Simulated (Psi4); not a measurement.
# Si5H10 (SMILES [SiH2]1[SiH2][SiH2][SiH2][SiH2]1): a chain of runs

Aim: a series of 15 runs (PBE0-D4/def2-SVP, UPBE0-D4/def2-SVP) of H10Si5 and its partners. 

Program for the calculation: Psi4 1.11.

### 1 The system as given

Si5H10: 15 atoms, total charge 0, spin state singlet. As SMILES, `[SiH2]1[SiH2][SiH2][SiH2][SiH2]1`. Geometry: relaxed at PBE0-D4/def2-TZVP (4 decimals). This is one conformer, not always the lowest.

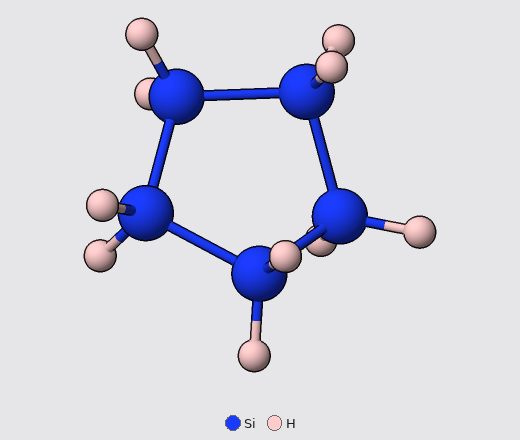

The structure, seen from a chosen angle (silicon blue, hydrogen pink).

### 2 A single-point energy at PBE0-D4/def2-SVP (density fitting) (run 1)

The input, h10si5.sdf:

```

     RDKit          3D

 15 15  0  0  0  0  0  0  0  0999 V2000
   -1.0841    1.4590    0.7077 Si  0  0  0  0  0  4  0  0  0  0  0  0
   -0.0591   -0.2506    1.9352 Si  0  0  0  0  0  4  0  0  0  0  0  0
    1.6853   -0.8474    0.4933 Si  0  0  0  0  0  4  0  0  0  0  0  0
    0.6067   -0.9777   -1.5859 Si  0  0  0  0  0  4  0  0  0  0  0  0
   -1.1322    0.6110   -1.4832 Si  0  0  0  0  0  4  0  0  0  0  0  0
   -0.1942    2.6547    0.7406 H   0  0  0  0  0  0  0  0  0  0  0  0
   -2.4286    1.8530    1.2106 H   0  0  0  0  0  0  0  0  0  0  0  0
    0.3852    0.1619    3.2945 H   0  0  0  0  0  0  0  0  0  0  0  0
   -1.0009   -1.3991    2.0636 H   0  0  0  0  0  0  0  0  0  0  0  0
    2.3951   -2.1005    0.8694 H   0  0  0  0  0  0  0  0  0  0  0  0
    2.6714    0.2703    0.4617 H   0  0  0  0  0  0  0  0  0  0  0  0
    0.0144   -2.3356   -1.7461 H   0  0  0  0  0  0  0  0  0  0  0  0
    1.5300   -0.7297   -2.7271 H   0  0  0  0  0  0  0  0  0  0  0  0
   -0.9524    1.6907   -2.4926 H   0  0  0  0  0  0  0  0  0  0  0  0
   -2.4368   -0.0599   -1.7414 H   0  0  0  0  0  0  0  0  0  0  0  0
  2  1  1  0
  3  2  1  0
  4  3  1  0
  5  4  1  0
  5  1  1  0
  6  1  1  0
  7  1  1  0
  8  2  1  0
  9  2  1  0
 10  3  1  0
 11  3  1  0
 12  4  1  0
 13  4  1  0
 14  5  1  0
 15  5  1  0
M  END
$$$$
```

The input, job.py:

```python
import psi4
from rdkit import Chem

psi4.set_memory(1600000000)
psi4.set_num_threads(1)
psi4.set_output_file('run.log', False)

rd = Chem.SDMolSupplier('h10si5.sdf', removeHs=False, sanitize=False)[0]
xyz = rd.GetConformer().GetPositions()
atoms = '\n'.join(f'{a.GetSymbol()} {x:.4f} {y:.4f} {z:.4f}' for a, (x, y, z) in zip(rd.GetAtoms(), xyz))
geom = psi4.geometry('0 1\n' + atoms + '\nsymmetry c1')

E = psi4.energy('pbe0-d4/def2-SVP')
print('E =', round(E, 9))
```

On the command line:

```sh
$ python job.py
```

run.log, cut to the lines that bear on the results:

```text
[...]
  Running in c1 symmetry.
[...]
  Nuclear repulsion =  495.902992821963892
[...]
  Multiplicity = 1
[...]
  Nalpha       = 40
  Nbeta        = 40
[...]
    Number of basis functions: 140
[...]
   @DF-RKS iter   1: -1452.35611170757034   -3.95274e-01   2.14209e-03 DIIS/ADIIS
[...]
   @DF-RKS iter   7: -1452.42721114772371   -4.10594e-08   3.35036e-07 DIIS
[...]
    Orbital Energies [Eh]
    ---------------------
    Doubly Occupied:
       1A    -66.237891     2A    -66.237848     3A    -66.237818
       4A    -66.237791     5A    -66.237729     6A     -5.334071
       7A     -5.334036     8A     -5.334021     9A     -5.333939
      10A     -5.333920    11A     -3.671159    12A     -3.671134
      13A     -3.670953    14A     -3.670949    15A     -3.670868
      16A     -3.670540    17A     -3.670536    18A     -3.670501
      19A     -3.670488    20A     -3.670479    21A     -3.670464
      22A     -3.670428    23A     -3.670416    24A     -3.670394
      25A     -3.670361    26A     -0.620692    27A     -0.561521
      28A     -0.561437    29A     -0.491223    30A     -0.488004
      31A     -0.393403    32A     -0.387101    33A     -0.371888
      34A     -0.371031    35A     -0.346678    36A     -0.342587
[...]
  @DF-RKS Final Energy: -1452.42721114772371
   => Energetics <=
    Nuclear Repulsion Energy =            495.9029928219638919
    One-Electron Energy =               -3000.9007974862101946
    Two-Electron Energy =                1133.9351021322195265
    DFT Exchange-Correlation Energy =     -81.3478128107026208
    Empirical Dispersion Energy =          -0.0166958049942770
    VV10 Nonlocal Energy =                  0.0000000000000000
    Total Energy =                      -1452.4272111477237104
[...]
 Multipole Moments:
 ------------------------------------------------------------------------------------
     Multipole            Electronic (a.u.)      Nuclear  (a.u.)        Total (a.u.)
 ------------------------------------------------------------------------------------
 L = 1.  Multiply by 2.5417464519 to convert [e a0] to [Debye]
 Dipole X            :          0.0516254           -0.0436867            0.0079387
 Dipole Y            :         -0.0168484            0.0150282           -0.0018201
 Dipole Z            :          0.2037420           -0.1756206            0.0281214
 Magnitude           :                                                    0.0292771
[...]
```

The script printed:

```text
E = -1452.427211148
```

It took 9.9 s on 1 thread of Intel Xeon 6975P-C (Granite Rapids), shared host; peak memory 1.3 GiB.

### 3 The distorted shape: the energy at PBE0-D4/def2-SVP (density fitting) (run 2)

The input, h10si5.xyz:

```xyz
15
H10Si5
Si    -1.279727     1.358419     0.668932
Si    -0.254757    -0.351271     1.896472
Si     1.489643    -0.948001     0.454522
Si     0.410993    -1.078361    -1.624638
Si    -1.327877     0.510399    -1.521938
H     -0.389847     2.554029     0.701892
H     -2.624227     1.752349     1.171832
H      0.189583     0.061309     3.255752
H     -1.196577    -1.499751     2.024842
H      2.199423    -2.201141     0.830672
H      2.475773     0.169659     0.422952
H     -0.181217    -2.436231    -1.784808
H      1.334353    -0.830371    -2.765858
H     -1.148037     1.590059    -2.531378
H     -2.436840    -0.059940    -1.741430
```

The input, job.py:

```python
import psi4

psi4.set_memory('1600 MB')
psi4.set_num_threads(1)
psi4.core.set_output_file('output.dat', False)

with open('h10si5.xyz') as f:
    atoms = ''.join(f.readlines()[2:])
molecule = psi4.geometry('0 1\n' + atoms + 'symmetry c1')

psi4.set_options({
    'basis': 'def2-SVP',
    'reference': 'rks',
})

e = psi4.energy('pbe0-d4', molecule=molecule)
print(f'pbe0-d4 energy: {e:.10f} Eh')
```

On the command line:

```sh
$ python job.py
```

output.dat, cut to the lines that bear on the results:

```text
[...]
  Running in c1 symmetry.
[...]
  Nuclear repulsion =  497.173369979805557
[...]
  Multiplicity = 1
[...]
  Nalpha       = 40
  Nbeta        = 40
[...]
    Number of basis functions: 140
[...]
   @DF-RKS iter   1: -1452.32856700214984   -3.16182e-01   2.18582e-03 DIIS/ADIIS
[...]
   @DF-RKS iter   7: -1452.40260376861511   -7.49590e-08   3.01677e-07 DIIS
[...]
    Orbital Energies [Eh]
    ---------------------
    Doubly Occupied:
       1A    -66.237088     2A    -66.236893     3A    -66.236530
       4A    -66.236414     5A    -66.220692     6A     -5.333318
       7A     -5.333032     8A     -5.332762     9A     -5.332595
      10A     -5.324872    11A     -3.670319    12A     -3.670077
      13A     -3.669928    14A     -3.669793    15A     -3.669597
      16A     -3.669509    17A     -3.669489    18A     -3.669364
      19A     -3.669326    20A     -3.669232    21A     -3.669194
      22A     -3.669087    23A     -3.661600    24A     -3.660951
      25A     -3.660687    26A     -0.622444    27A     -0.568651
      28A     -0.560549    29A     -0.496708    30A     -0.490186
      31A     -0.396485    32A     -0.386724    33A     -0.376262
      34A     -0.370435    35A     -0.349870    36A     -0.342233
[...]
  @DF-RKS Final Energy: -1452.40260376861511
   => Energetics <=
    Nuclear Repulsion Energy =            497.1733699798055568
    One-Electron Energy =               -3003.4679846664412253
    Two-Electron Energy =                1135.3028289117205532
    DFT Exchange-Correlation Energy =     -81.3940762631448393
    Empirical Dispersion Energy =          -0.0167417305551954
    VV10 Nonlocal Energy =                  0.0000000000000000
    Total Energy =                      -1452.4026037686151085
[...]
 Multipole Moments:
 ------------------------------------------------------------------------------------
     Multipole            Electronic (a.u.)      Nuclear  (a.u.)        Total (a.u.)
 ------------------------------------------------------------------------------------
 L = 1.  Multiply by 2.5417464519 to convert [e a0] to [Debye]
 Dipole X            :         -0.2027618            0.1274228           -0.0753390
 Dipole Y            :         -0.1287608            0.1027520           -0.0260087
 Dipole Z            :          0.1337566           -0.1417477           -0.0079911
 Magnitude           :                                                    0.0801017
[...]
```

The script printed:

```text
pbe0-d4 energy: -1452.4026037686 Eh
```

Run time: 9.9 s. Hardware: 1 thread of Intel Xeon 6975P-C (Granite Rapids), shared host; peak memory 1.2 GiB.

Runs 3 to 14 aren't shown in full; the table further down has their settings and results.

[end of part 1 of 2]
